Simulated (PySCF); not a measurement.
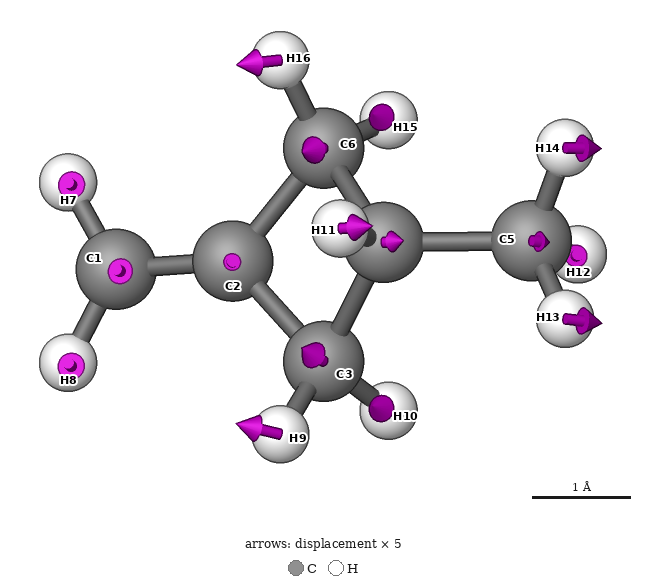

This is a relaxation of C₆H₁₀. The starting structure is drawn; purple arrows show the displacements, magnified 5 times. The two geometries are superimposed by the best rigid fit.

A ball-and-stick model, seen at a tilt.

The start comes from MMFF94s.

These are results of PySCF 2.14.0, density-fitted response routines, PBE0-D3(BJ)/def2-SVP geometry optimisation, gas phase, not measurements. 

> What did the optimiser do to the structure, and how much energy did it gain?

The energy falls by 0.163 eV in 6 geometry steps. The largest moves after the best rigid fit, 0.10 Å, are those of H atoms. By element the largest moves are H 0.10 Å, C 0.09 Å. Some distances before and after: C–H 1.084 → 1.094 Å, C–H 1.095 → 1.104 Å, C–C 1.335 → 1.330 Å. Among the angles between lasting bonds that change: C–C–C 84.3° → 88.3°, C–C–H 114.2° → 118.0°, C–C–H 115.3° → 112.2°. The run took of the order of 30 core-seconds on a shared host.
